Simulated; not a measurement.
# CH₇BGeO₂: two torsions

Aim: map the energy of CH₇BGeO₂, SMILES [CH3][GeH]([OH])[BH]O over two coordinates, and find its wells, ridges and stiffness.

Method: RKS PBE0-D4/def2-SVP; program: unnamed code.

## (1) The starting structure

SMILES `[CH3][GeH]([OH])[BH]O`, 12 atoms, charge 0, spin multiplicity 1.

Atoms are counted from 1 here; the program's logs count them from 0.

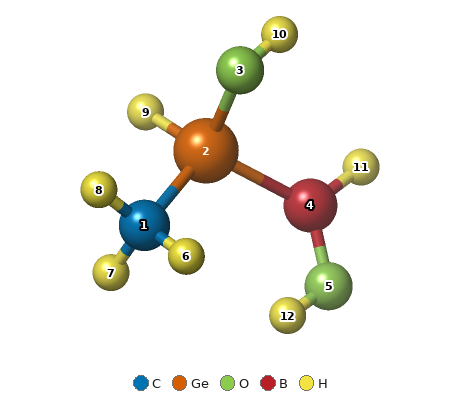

As it starts; carbon blue, germanium orange, oxygen green, boron red, hydrogen yellow; atoms are numbered from 1 in the order of the file.

Coordinates:

| atom | x (Å) | y (Å) | z (Å) |
| --- | --- | --- | --- |
| C1 | -1.09967 | -0.47949 | 1.20050 |
| Ge2 | 0.59843 | 0.16998 | 0.44939 |
| O3 | 1.65021 | -1.32049 | 0.48197 |
| B4 | 0.42616 | 0.79842 | -1.53963 |
| O5 | -0.76777 | 0.84642 | -2.18411 |
| H6 | -1.58589 | -1.19805 | 0.51048 |
| H7 | -1.79593 | 0.35982 | 1.40084 |
| H8 | -0.90484 | -1.00365 | 2.15673 |
| H9 | 1.21429 | 1.23712 | 1.41670 |
| H10 | 2.47367 | -1.15718 | -0.01416 |
| H11 | 1.38993 | 1.10743 | -2.22222 |
| H12 | -1.52179 | 0.58458 | -1.62258 |

This geometry comes from a loose relaxation at PBE in a small basis, which is not shown.

## (2) Geometry optimisation

Input file input.yaml:

```yaml
crystal:
  periodic: [false, false, false]
  atoms:
    - { symbol: C, position_ang: [-1.099669, -0.479493, 1.200503] }
    - { symbol: Ge, position_ang: [0.598434, 0.169984, 0.449389] }
    - { symbol: O, position_ang: [1.65021, -1.32049, 0.481967] }
    - { symbol: B, position_ang: [0.426164, 0.798417, -1.539628] }
    - { symbol: O, position_ang: [-0.767774, 0.846421, -2.184115] }
    - { symbol: H, position_ang: [-1.585894, -1.198052, 0.510485] }
    - { symbol: H, position_ang: [-1.795932, 0.359817, 1.400837] }
    - { symbol: H, position_ang: [-0.904837, -1.00365, 2.15673] }
    - { symbol: H, position_ang: [1.214288, 1.237116, 1.416698] }
    - { symbol: H, position_ang: [2.473671, -1.157175, -0.014159] }
    - { symbol: H, position_ang: [1.389929, 1.107428, -2.222223] }
    - { symbol: H, position_ang: [-1.52179, 0.584576, -1.622583] }
basis:
  gaussian: { orbitals: def2-SVP }
hamiltonian:
  xc: pbe0
  dispersion: d4
output:
  forces: true
relax:
  f_tol: 0.003
  max_steps: 120
```

Launch:

```bash
$ dft run input.yaml --threads 1 --pin off --max-ram 2560MiB --backend cpu --events-out ev --progress --plain --runs-dir out
```

Log, shortened:

```text
Warning: RAYON_NUM_THREADS=1 ignored (pool sized by the plan → 1); use --threads N
[...]
Functional definition: PBE0
[...]
1324 factors; integrals over basis functions are off by at most 3.8e-4 eV
[...]
mean field -62415.86015073 eV, -2293.7405535496 hartree, gradient 2.5e-5 eV, S^2 0.000000; 0 other end points of the search recorded, 0 dependent functions left out
[...]
reference -62415.86017979 eV, -2293.7405546178 hartree; 33, 33 occupied and 90, 90 virtual orbitals, 1324 factors
relax step   1: F+E_penalty+E_count = -62416.04962870 eV  Δ(F+E_penalty+E_count) = +0.000e0 eV  max|allowed force component| = 6.097e-1 eV/Å  Δτ_max = 0.0000 Å  (28 SCF iters, accepted)
[...]
relax step   5: F+E_penalty+E_count = -62416.07568362 eV  Δ(F+E_penalty+E_count) = -5.340e-4 eV  max|allowed force component| = 1.417e-2 eV/Å  Δτ_max = 0.0072 Å  (31 SCF iters, accepted)
[...]
relax step   9: F+E_penalty+E_count = -62416.07592491 eV  Δ(F+E_penalty+E_count) = -4.537e-5 eV  max|allowed force component| = 7.626e-3 eV/Å  Δτ_max = 0.0136 Å  (32 SCF iters, accepted)
[...]
relax step  13: F+E_penalty+E_count = -62416.07600184 eV  Δ(F+E_penalty+E_count) = -8.509e-6 eV  max|allowed force component| = 7.669e-3 eV/Å  Δτ_max = 0.0046 Å  (23 SCF iters, accepted)
[...]
relax step  15: F+E_penalty+E_count = -62416.07601363 eV  Δ(F+E_penalty+E_count) = -2.797e-6 eV  max|allowed force component| = 3.388e-3 eV/Å  Δτ_max = 0.0026 Å  (23 SCF iters, accepted)
[...]
1324 factors; integrals over basis functions are off by at most 3.8e-4 eV
[...]
mean field -62415.88594408 eV, -2293.7415014378 hartree, gradient 7.8e-6 eV, S^2 0.000000; 1 other end points of the search recorded, 0 dependent functions left out
[...]
reference -62415.88597304 eV, -2293.7415025023 hartree; 33, 33 occupied and 90, 90 virtual orbitals, 1324 factors
Total energy: -62416.07604437 eV, -2293.7484874946 hartree
Atom 0 at    -1.089363    -0.496072     1.192926 Å, force    -0.000659    -0.000684     0.000166 eV/Å
Atom 1 at     0.590627     0.149391     0.440667 Å, force     0.000702    -0.000639    -0.001046 eV/Å
Atom 2 at     1.654750    -1.301724     0.488760 Å, force     0.000362     0.002711    -0.000474 eV/Å
Atom 3 at     0.415149     0.783746    -1.539440 Å, force     0.000929    -0.000010    -0.000405 eV/Å
Atom 4 at    -0.774293     0.898938    -2.161514 Å, force    -0.000862    -0.000974     0.002731 eV/Å
Atom 5 at    -1.545901    -1.249920     0.534023 Å, force     0.000210     0.000276     0.000170 eV/Å
Atom 6 at    -1.802760     0.328745     1.343811 Å, force     0.000392     0.000145     0.000116 eV/Å
Atom 7 at    -0.900715    -0.967710     2.168234 Å, force     0.000126    -0.000168     0.000088 eV/Å
Atom 8 at     1.194812     1.231195     1.375766 Å, force    -0.000335    -0.000349     0.000152 eV/Å
Atom 9 at     2.483909    -1.156327     0.021434 Å, force    -0.000896    -0.001212     0.000591 eV/Å
Atom 10 at     1.382388     1.048845    -2.222078 Å, force    -0.000281    -0.000020     0.000087 eV/Å
Atom 11 at    -1.531805     0.675791    -1.608687 Å, force     0.000311     0.000924    -0.002177 eV/Å
Dipole moment:    -0.267732     0.157224    -0.020004 e Å
```

It took 2.5 min on 1 thread of Arm Neoverse V1, shared host; peak memory 0.31 GiB.

Along the way:

| step | energy from step 1 (eV) | largest force component (eV/Å) |
| --- | --- | --- |
| 1 | 0.0000 | 0.6097 |
| 2 | -0.0224 | 0.2559 |
| 3 | -0.0253 | 0.0622 |
| 4 | -0.0255 | 0.0731 |
| 5 | -0.0261 | 0.0142 |
| 6 | -0.0262 | 0.0095 |
| 7 | -0.0262 | 0.0060 |
| 8 | -0.0263 | 0.0048 |
| 9 | -0.0263 | 0.0076 |
| 10 | -0.0263 | 0.0109 |
| 11 | -0.0263 | 0.0124 |
| 12 | -0.0264 | 0.0099 |
| 13 | -0.0264 | 0.0077 |
| 14 | -0.0264 | 0.0038 |
| 15 | -0.0264 | 0.0034 |
| 16 | -0.0264 | 0.0027 |

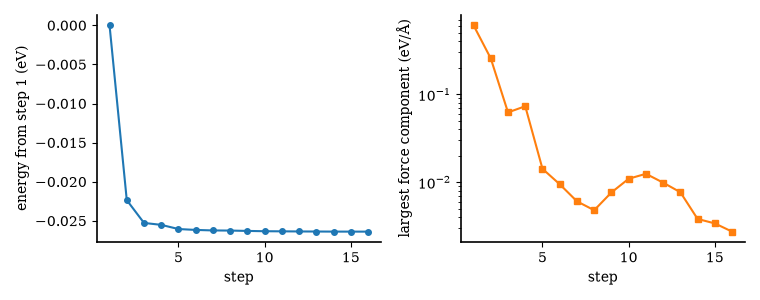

Energy and largest force along the relaxation.

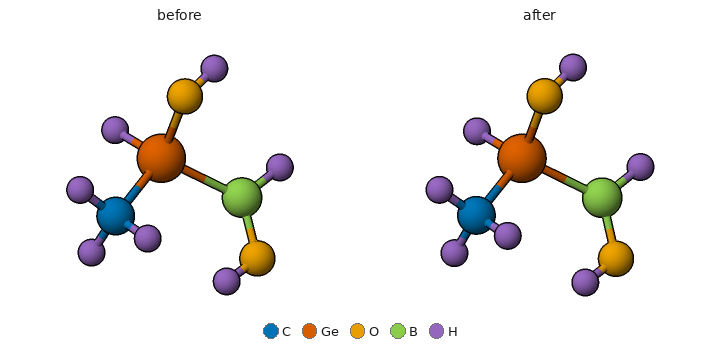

Before and after, at one scale.

Close pairs (by a distance rule), those that changed most:

| bond | before (Å) | after (Å) | change (Å) |
| --- | --- | --- | --- |
| Ge2–O3 | 1.825 | 1.800 | -0.024 |
| C1–Ge2 | 1.967 | 1.951 | -0.017 |
| Ge2–H9 | 1.566 | 1.552 | -0.014 |
| O3–H10 | 0.975 | 0.963 | -0.012 |
| O5–H12 | 0.976 | 0.964 | -0.012 |
| B4–O5 | 1.358 | 1.347 | -0.010 |
| C1–H6 | 1.109 | 1.100 | -0.008 |
| C1–H8 | 1.108 | 1.100 | -0.008 |

## (3) The grid

First coordinate, dihedral Ge2–B4–O5–H12: 8 values from −180 to 135 °, periodic. Second coordinate, dihedral C1–Ge2–O3–H10: 8 values from −180 to 135 °, periodic.

Nothing else is relaxed (all other coordinates rigid). Energies count from the relaxed molecule at the same level. Points are written as (first, second).

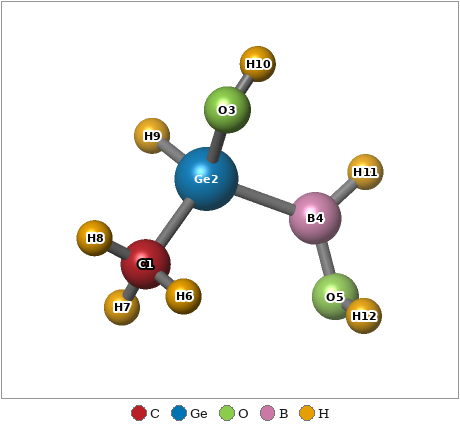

The geometry at (−90°, −180°).

Of the runs on the grid, 3 are shown in the steps below; the others differ only in the two coordinates.

## (4) Point (−90°, −180°)

Input file input.yaml:

```yaml
crystal:
  periodic: [false, false, false]
  atoms:
    - { symbol: C, position_ang: [-1.089363, -0.496072, 1.192926] }
    - { symbol: Ge, position_ang: [0.590627, 0.149391, 0.440667] }
    - { symbol: O, position_ang: [1.65475, -1.301724, 0.48876] }
    - { symbol: B, position_ang: [0.415149, 0.783746, -1.53944] }
    - { symbol: O, position_ang: [-0.774293, 0.898938, -2.161514] }
    - { symbol: H, position_ang: [-1.545901, -1.24992, 0.534023] }
    - { symbol: H, position_ang: [-1.80276, 0.328745, 1.343811] }
    - { symbol: H, position_ang: [-0.900715, -0.96771, 2.168234] }
    - { symbol: H, position_ang: [1.194812, 1.231195, 1.375766] }
    - { symbol: H, position_ang: [2.532437, -1.116854, 0.13872] }
    - { symbol: H, position_ang: [1.382388, 1.048845, -2.222078] }
    - { symbol: H, position_ang: [-1.060716, 0.098707, -2.616299] }
basis:
  gaussian: { orbitals: def2-SVP }
hamiltonian:
  xc: pbe0
  dispersion: d4
output:
  forces: true
```

Launch:

```bash
$ dft run input.yaml --threads 1 --pin off --max-ram 2560MiB --backend cpu --events-out ev --progress --plain --runs-dir out
```

Log, shortened:

```text
Warning: RAYON_NUM_THREADS=1 ignored (pool sized by the plan → 1); use --threads N
[...]
[... 1 set-up line as earlier in the session ...]
[...]
1224 factors; integrals over basis functions are off by at most 1.1e-3 eV
[...]
mean field -62415.17121581 eV, -2293.7152356586 hartree, gradient 3.7e-5 eV, S^2 0.000000; 0 other end points of the search recorded, 0 dependent functions left out
[...]
reference -62415.17124566 eV, -2293.7152367555 hartree; 33, 33 occupied and 90, 90 virtual orbitals, 1224 factors
Total energy: -62415.35938523 eV, -2293.7221507571 hartree
Atom 0 at    -1.089363    -0.496072     1.192926 Å, force     0.054860    -0.052410     0.082186 eV/Å
Atom 1 at     0.590627     0.149391     0.440667 Å, force    -0.265338     0.118200     0.153757 eV/Å
Atom 2 at     1.654750    -1.301724     0.488760 Å, force     0.066383    -0.055455    -0.048404 eV/Å
Atom 3 at     0.415149     0.783746    -1.539440 Å, force     0.655531     0.110345     0.025015 eV/Å
Atom 4 at    -0.774293     0.898938    -2.161514 Å, force    -0.808559    -0.418499    -0.139546 eV/Å
Atom 5 at    -1.545901    -1.249920     0.534023 Å, force    -0.002211     0.052912    -0.014178 eV/Å
Atom 6 at    -1.802760     0.328745     1.343811 Å, force     0.035415    -0.008026    -0.077049 eV/Å
Atom 7 at    -0.900715    -0.967710     2.168234 Å, force     0.012510    -0.011734     0.007658 eV/Å
Atom 8 at     1.194812     1.231195     1.375766 Å, force     0.034796     0.015665     0.024935 eV/Å
Atom 9 at     2.532437    -1.116854     0.138720 Å, force     0.004235    -0.010287     0.000348 eV/Å
Atom 10 at     1.382388     1.048845    -2.222078 Å, force     0.429865     0.015389     0.088209 eV/Å
Atom 11 at    -1.060716     0.098707    -2.616299 Å, force    -0.217487     0.243900    -0.102932 eV/Å
Dipole moment:    -0.109290    -0.027103    -0.339796 e Å
```

Wall time 8 s (1 thread of Arm Neoverse V1, shared host); peak memory 0.27 GiB.

That is 69 kJ/mol from the zero.

[end of part 1 of 2]
